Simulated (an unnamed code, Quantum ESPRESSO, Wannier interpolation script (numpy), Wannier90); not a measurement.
# 1 ML Co on Re(0001), fcc site, 1 substrate layers in the unnamed code and in Quantum ESPRESSO with Wannier90, part 2 of 2

The same cell of 1 ML Co on Re(0001), fcc site, 1 substrate layers goes through two programs. Which numbers are robust?

unnamed code, and Quantum ESPRESSO with Wannier90; PBEsol, plane waves, spinors with spin–orbit coupling; Wannier interpolation.

So far. Step 4 (Sums over the zone): On the meshes from coarse to fine the spin Hall component z:xy at 100 K reads -0.368, -0.312 and -0.309 (hbar/e) e²/h. The last step changes it by about 1 %. Step 5 (Self-consistent run, Quantum ESPRESSO): The run ends ferromagnetic, in the typed pattern.

## 8. Wannier90

Level of this step: PBEsol plane-wave DFT on spinors with spin-orbit coupling, PseudoDojo norm-conserving fully relativistic potentials; Wannier functions (Wannier90).

The subspace is chosen for smoothness across the zone with the frozen states kept; with no localisation steps the functions are the projections of the trial orbitals on that subspace.

File w.win:

```
num_wann = 36
num_bands = 160
exclude_bands = 1-16
dis_win_max = 41.0
dis_froz_max = 4.63
dis_num_iter = 40
dis_conv_tol = 1e-7
dis_mix_ratio = 0.8
num_iter = 0
conv_tol = 1e-6
conv_window = 4
num_print_cycles = 50
guiding_centres = true
spinors = true
spn_formatted = true
write_u_matrices = true
begin projections
f=0.000000,0.000000,0.434987:s;p;d
f=0.666667,0.333333,0.565013:s;p;d
end projections
begin unit_cell_cart
ang
 2.76080000 0.00000000 0.00000000
 -1.38040000 2.39092300 0.00000000
 0.00000000 0.00000000 16.09244600
end unit_cell_cart
begin atoms_frac
Re 0.00000000 0.00000000 0.43498700
Co 0.66666700 0.33333300 0.56501300
end atoms_frac
mp_grid = 6 6 1
begin kpoints
 0.0000000000 0.0000000000 0.0000000000
 0.0000000000 0.1666666667 0.0000000000
 0.0000000000 0.3333333333 0.0000000000
 ... (the rest of the uniform mesh)
end kpoints
```

Launch:

```
$ OMP_NUM_THREADS=1 mpirun -n 2 wannier90.x w > wannier90.out
```

What it wrote:

```text
[excerpt: banners, tables of k-points and intermediate centres left out]
                                    SYSTEM
                                    ------
                              Lattice Vectors (Ang)
                    a_1     2.760800   0.000000   0.000000
                    a_2    -1.380400   2.390923   0.000000
                    a_3     0.000000   0.000000  16.092446
                   Unit Cell Volume:     106.22399  (Ang^3)
                        Reciprocal-Space Vectors (Ang^-1)
                    b_1     2.275857   1.313966  -0.000000
[...]
 All done: wannier90 exiting
```

Wannier90's subspace iteration was stopped at its cap, which is common practice; the check of the interpolation is the first test of the model.

This step gave:

```yaml
gauge_invariant_spread: 28.73 Å²
diagonal_spread: 0.04647 Å²
off_diagonal_spread: 21.34 Å²
total_spread: 50.12 Å²
```

Interpolated by postw90 (geninterp) along a path through the zone, the model misses the run's bands near the Fermi energy by 6.7 meV r.m.s. (60 meV at most).

## 9. Sums over the zone

The same sums are made on Wannier90's model.

A script takes Wannier90's subspace and gauge as they are, with no iterations of its own, and reads the exact spin matrices. Pairs of states closer than 0.02 eV are damped in the spin and orbital sums (the key broadening serves the optics alone). Meshes are rounded to multiples of the Wannier mesh, and the results are averaged over the point group, which imposes its zeros and equalities. The key l_leaves_out drops the listed p shells from the orbital operator. The cell holds 16.1 Å along the normal, vacuum included. Logs give S/cm of that cell; tables and results give the sheet's conductance, and components with a current or field along the normal have no meaning. The axis is that of the majority spin, which the programs print as a positive magnetization.

File berry.in:

```
seed = w
model = wannier90
reduce_mesh = true
fermi_energy = 1.62951
temperature = 100
threads = 2
electrons = 16
moments = 0.000 0.000 -0.132  -0.000 0.000 1.523
meshes = 66 66 1  144 144 1  216 216 1
outer_window = -6.39 41.0
frozen_window = -6.39 4.63
l_leaves_out = 2 5  # p shells of the metals
broadening = 0.05
plane = -0.5 -0.5 -0.0  1 0 0  0 1 0
plane_points = 61
node_window = 0.2
node_mesh = 14
```

Launch:

```
$ python berry.py berry.in
```

What it wrote:

```text
Wannier interpolation of Berry-phase quantities

 bands 160, functions 36, k-points 36 (6 6 1), neighbours 8
 states in the outer window: 128 to 158; frozen: 20 to 26
 subspace: Omega_I = 28.7292 A^2 [...]; least singular value of the projections 6.88e-02; [...]; share on the trial orbitals 0.9741
 total spread 50.1161 A^2
   n      centre (A)                     spread (A^2)
   1    0.0000    0.0000    7.0599     2.2881
   2    0.0000    0.0000    7.0605     2.2786
   3    0.0000    0.0000    6.6666     2.3875
   4    0.0000    0.0000    6.6584     2.3859
   5    0.0000   -0.0012    6.9090     2.4507
   6    0.0000    0.0001    6.9076     2.4424
[...]
sums are averaged over 6 operations of the point group (3 with time reversal)
 Fermi level of the model for 16 electrons at 100 K: 1.5843 eV (-45 meV from the typed one)
 model ready after 5 s

 anomalous Hall conductivity at the Fermi level (S/cm)
   mesh            T = 0: yz          zx          xy    |  T: yz          zx          xy       seconds   points summed
   66   66    1          0.0         0.0       -26.8  |         0.0         0.0       -27.1       5.2      4356
  144  144    1          0.0         0.0       -22.3  |         0.0         0.0       -24.3       4.6      3924
  216  216    1          0.0         0.0       -19.2  |         0.0         0.0       -22.8       9.6      8460
 mesh 66 66 1: spin Hall z:xy x:yz y:zx     -93.3       2.5     -18.7; orbital    1417.4    -194.1     541.2; Nernst   0.000   0.000  -0.198
 mesh 144 144 1: spin Hall z:xy x:yz y:zx     -95.9       2.6     -18.2; orbital    1417.9    -194.1     541.5; Nernst   0.000   0.000  -0.134
 mesh 216 216 1: spin Hall z:xy x:yz y:zx     -96.3       2.6     -18.2; orbital    1417.8    -194.2     541.3; Nernst   0.000   0.000  -0.124
 largest part removed by the averaging on the shifted mesh 66 66 1 (noise of model and mesh): ahc 1, shc 3, ohc 28

 at the Fermi level, T = 100 K: states below 16.000, density of states 2.330 /eV a cell
 anomalous Nernst conductivity yz zx xy (A/(m K)):     0.000     0.000    -0.124
 plasma energies xx yy zz (eV):    3.301    3.301    0.000
 spin moment of the model (muB):    0.000    0.000    1.289
 orbital moment about the atoms (muB):   0.0000   0.0000   0.1246
 spin Hall conductivity ((hbar/e) S/cm); rows current, columns field
   x        41.3        0.0        0.0
             0.0      -41.3        2.6
             0.0       18.2        0.0
   y         0.0      -41.3       -2.6
           -41.3        0.0        0.0
           -18.2        0.0        0.0
   z         0.0      -96.3        0.0
            96.3        0.0        0.0
             0.0        0.0        0.0
 orbital (atom-centred) Hall conductivity ((hbar/e) S/cm); rows current, columns field
   x        40.1        0.0        0.0
             0.0      -40.1     -194.2
             0.0     -541.3        0.0
   y         0.0      -40.1      194.2
           -40.1        0.0        0.0
           541.3        0.0        0.0
   z         0.0     1417.8        0.0
         -1417.8        0.0        0.0
             0.0        0.0        0.0
 Berry curvature dipole D_ab:   0.0000   0.0034   0.0000  -0.0034   0.0000   0.0000   0.0000   0.0000   0.0000

[...]
curvature map on 61 x 61 points: largest |Omega| x y z (A^2)       10.5       10.3      191.8

 touching points of neighbouring bands within 0.2 eV: 0 found (0 s; the search isn't exhaustive)
    k (fractional)              lower band  E-EF (eV)  Chern number

 done after 28 s
```

Elapsed: 28 s, on 2 threads; peak memory 0.59 GiB; 50 s of CPU time.

Counting electrons on the dense mesh moves the Fermi energy by -45 meV from the typed one; the mesh and smearing of the self-consistent run and the miss of the model all enter. All sums of the script use the moved value.

The model follows the run's bands within 1.5 eV of the Fermi energy to 6.7 meV r.m.s. and 60 meV at worst, inside the 50 and 400 meV that were set as limits.

On the meshes from coarse to fine the Hall conductance at 100 K reads -0.113, -0.101 and -0.095 e²/h. The value is small, and the last step changes it by about 0.006.

On the meshes from coarse to fine the spin Hall component z:xy at 100 K reads -0.388, -0.398 and -0.400 (hbar/e) e²/h. The last step changes it by under 1 %, so at the Fermi energy the sum has settled for this model.

## 10. The two chains compared

Potentials: norm-conserving in the unnamed code, norm-conserving in Quantum ESPRESSO (the same PseudoDojo files). Cutoffs 1040 and 1115.7 eV, self-consistent meshes 9×9×1 and 6×6×1, smearing 0.05 and 0.136 eV.

| quantity | unnamed code | Quantum ESPRESSO |
| --- | --- | --- |
| Hall conductivity, xy (e²/h) | 0.004 | -0.095 |
| spin Hall conductivity ((hbar/e) e²/h) | -0.309 | -0.4 |
| miss along the path near the Fermi energy, r.m.s. (eV) | 0.01735 | 0.0067 |

The runs together. The anomalous Hall conductivity by shift of the Fermi energy, zero at the neutral filling:

| shift of the Fermi energy (eV) | unnamed code (e²/h) | Quantum ESPRESSO (e²/h) |
| --- | --- | --- |
| -1.50 | 2.49 | 2.02 |
| -1.25 | -0.188 | -0.696 |
| -1.00 | -2.76 | -2.75 |
| -0.75 | -0.887 | 1.22 |
| -0.50 | -0.027 | -0.69 |
| -0.25 | 0.112 | 0.151 |
| 0.00 | 0.00400 | -0.0950 |
| 0.25 | 0.465 | -0.074 |
| 0.50 | 0.562 | 0.361 |
| 0.75 | 0.33 | 0.125 |
| 1.00 | -0.199 | -0.271 |
| 1.25 | -0.985 | -1.68 |
| 1.50 | 0.911 | -0.278 |

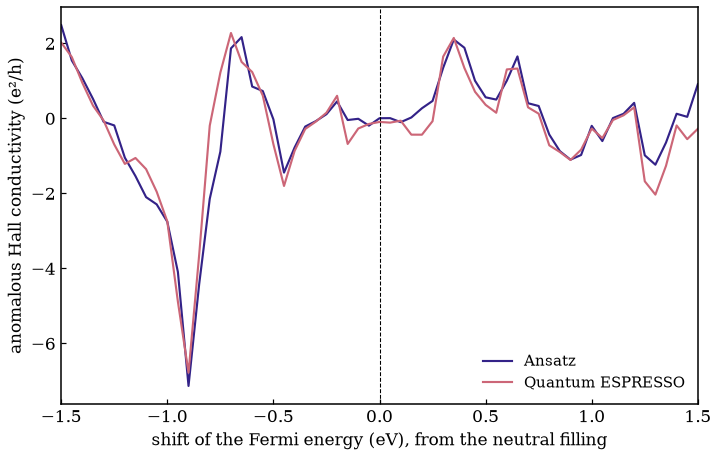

Anomalous Hall conductivity, plotted against shift of the Fermi energy.

## 11. Summary of results

* Hall conductivity, xy, the unnamed code: 0.004 e²/h
* Hall conductivity, xy, Quantum ESPRESSO: -0.095 e²/h
* spin Hall conductivity, the unnamed code: -0.309 (hbar/e) e²/h
* spin Hall conductivity, Quantum ESPRESSO: -0.4 (hbar/e) e²/h

**Reading.** The Hall conductivities, 0.004 and -0.095, differ by 104 % of the larger, more than the last mesh step of either sum. The cause can lie in the models or in the self-consistent states themselves; these runs don't tell which. The spin Hall conductivities, -0.309 and -0.4, differ by 23 % of the larger, more than the last mesh step of either sum. The cause can lie in the models or in the self-consistent states themselves; these runs don't tell which. In doubt for the unnamed code: the Hall value (on a common mesh another Wannier model of this state gives 0.108 against 0.00839 for one component) and the spin Hall value (on a common mesh another Wannier model of this state gives -0.516 against -0.312 for one component). A shift of the Fermi energy by ±0.1 eV moves the largest component of the unnamed-code model between -0.194 and 0.006 e²/h, so doping, disorder or another functional can change it much. In doubt for Quantum ESPRESSO: the Hall value (on a common mesh the model from a second program gives 0.00429 against -0.0947 for one component). Over the scan the two curves (xy) lie furthest apart at a shift of -0.75 eV (-0.887 against 1.22), which is 30 % of the larger curve's peak. Both models are summed by one script on like meshes, so this tests the states and the Wannier functions, not the sum. The spin operators differ too: projected for the unnamed code, exact for Quantum ESPRESSO. The self-consistent runs give net moments of 1.33 and 1.30 μB a cell. In the results only the spin Hall component with the spin along the moments is given; where spin–orbit splittings are small, it also hangs on the damping of close pairs (0.02 eV here). Only the intrinsic part is computed; wherever there are carriers, scattering adds side-jump and skew parts of either sign. The typed magnetic state was kept; it was not shown to be the lowest, and a real sample may order otherwise. The atoms were not relaxed.

[Logs and program files are shortened in this print: banners, set-up blocks, solver, clock and traceback lines can be left out without a mark of their own.]

[Logs are printed without paths, hosts, clocks, repeated set-up lines and the standing remarks that a program may print on its own settings, such as how far it seeks lower states.]

[Hosts, paths, dates, database ids (printed as entryN), source tags and the programs' standing remarks are cut or masked in the printed files.]

[Where a cell is said to come from a database of computed structures, the database is the Materials Project.]

[Lattice constants of own cells that a recipe calls measured were typed without a cited source.]

[This study's Quantum ESPRESSO runs used version 7.5.]
